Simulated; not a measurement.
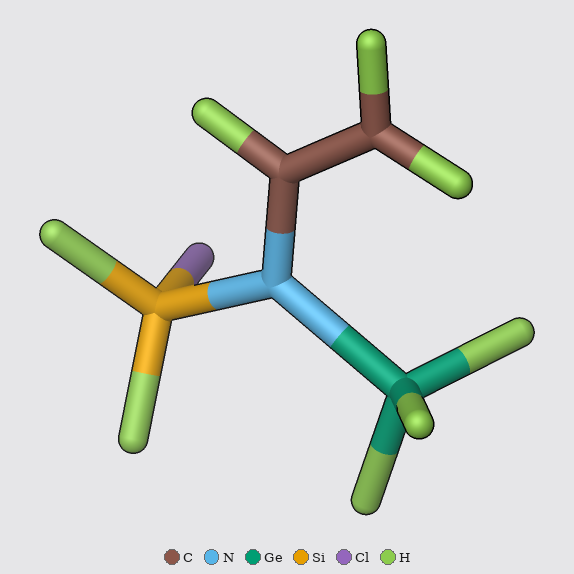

The picture shows the input geometry.

Input:

```yaml
crystal:
  periodic: [false, false, false]
  atoms:
    - {symbol: C, position_ang: [-0.686746, -2.105139, -0.096199]}
    - {symbol: C, position_ang: [-0.941910, -0.841134, 0.236881]}
    - {symbol: N, position_ang: [-0.144722, 0.273489, -0.017299]}
    - {symbol: Ge, position_ang: [1.477960, 0.028438, -0.904010]}
    - {symbol: Si, position_ang: [-0.552147, 1.788975, 0.677243]}
    - {symbol: Cl, position_ang: [0.301000, 2.072409, 2.533677]}
    - {symbol: H, position_ang: [-1.404279, -2.877290, 0.142954]}
    - {symbol: H, position_ang: [0.219299, -2.414235, -0.605228]}
    - {symbol: H, position_ang: [-1.872696, -0.613444, 0.754046]}
    - {symbol: H, position_ang: [2.099741, 1.426579, -0.986255]}
    - {symbol: H, position_ang: [2.361860, -0.931262, -0.096041]}
    - {symbol: H, position_ang: [1.186498, -0.548482, -2.295812]}
    - {symbol: H, position_ang: [-2.018206, 1.839127, 0.869972]}
    - {symbol: H, position_ang: [-0.038550, 2.872869, -0.184830]}
basis:
  gaussian: {orbitals: "6-31G*"}
hamiltonian: {xc: {name: revPBE}, dispersion: d4}
md: {timestep: 0.5 fs, n_steps: 50, ensemble: nve, temperature: 1000, initial_velocities: maxwell_boltzmann, seed: 179}
```

Command:

```sh
dft run in.yaml --threads 4 --pin off --events-out ev --progress --plain --max-ram 11315MiB
```

Result (its end):

```
mean field -80595.14002411 eV, -2961.8167665381 hartree, gradient 6.7e-6 eV, S^2 0.000000; 0 other end points of the search recorded, 0 dependent functions left out
the calculation of the forces begins
reference -80595.14007756 eV, -2961.8167685022 hartree; 45, 45 occupied and 89, 89 virtual orbitals, 1658 factors
1658 factors; their error is unknown
mean field -80595.14002411 eV, -2961.8167665381 hartree, gradient 2.0e-5 eV, S^2 0.000000; 1 other end points of the search recorded, 0 dependent functions left out
the calculation of the forces begins
reference -80595.14007756 eV, -2961.8167685022 hartree; 45, 45 occupied and 89, 89 virtual orbitals, 1658 factors
md step    50: t =    25.00 fs  T =   564.5 K  F+E_penalty+E_count = -80596.31112529 eV  E_kin = 0.875678 eV  conserved = -80595.43544719 eV  (30 SCF iters, 3 dispersion substeps)
Total energy: -80596.31117873 eV, -2961.8598056766 hartree
Atom 0 at    -0.507747    -2.044028    -0.159891 Å, force     1.604969    -0.315246     0.760841 eV/Å
Atom 1 at    -1.018431    -0.821598     0.140452 Å, force     0.114753    -0.957038    -1.082731 eV/Å
Atom 2 at    -0.219202     0.330383    -0.017349 Å, force     0.084022    -0.377856    -0.487750 eV/Å
Atom 3 at     1.459190     0.001493    -0.850726 Å, force     0.710246     0.123888    -0.966528 eV/Å
Atom 4 at    -0.668973     1.844359     0.655853 Å, force    -0.202748     1.815653     0.671771 eV/Å
Atom 5 at     0.418516     2.025020     2.501470 Å, force    -0.441434     0.092727    -0.507738 eV/Å
Atom 6 at    -0.927475    -3.071455    -0.058580 Å, force    -0.199759     0.966683    -0.151352 eV/Å
Atom 7 at     0.634974    -2.022671    -0.261244 Å, force    -1.401376    -0.643217     0.064030 eV/Å
Atom 8 at    -2.083240    -0.653083     0.234864 Å, force    -0.481099     0.132276     0.463720 eV/Å
Atom 9 at     1.928761     1.506274    -1.087388 Å, force    -0.033840    -0.610353     0.009310 eV/Å
Atom 10 at     2.527990    -0.845054    -0.046304 Å, force    -0.342583     0.429415     0.112398 eV/Å
Atom 11 at     1.284049    -0.930488    -2.184426 Å, force    -0.116391     0.949030     0.741215 eV/Å
Atom 12 at    -2.181925     1.895023     0.919889 Å, force     0.662057    -0.295922    -0.003764 eV/Å
Atom 13 at    -0.360996     3.188683    -0.120028 Å, force     0.043184    -1.310040     0.376579 eV/Å
Dipole moment:    -0.107722    -0.204129    -0.417815 e Å
```

The calculation finished and met its thresholds.

The run behind this (14 atoms in its input) needed 73 s of wall time on 4 threads of Intel Xeon Platinum 8488C. The host was shared, and the program was a development build.
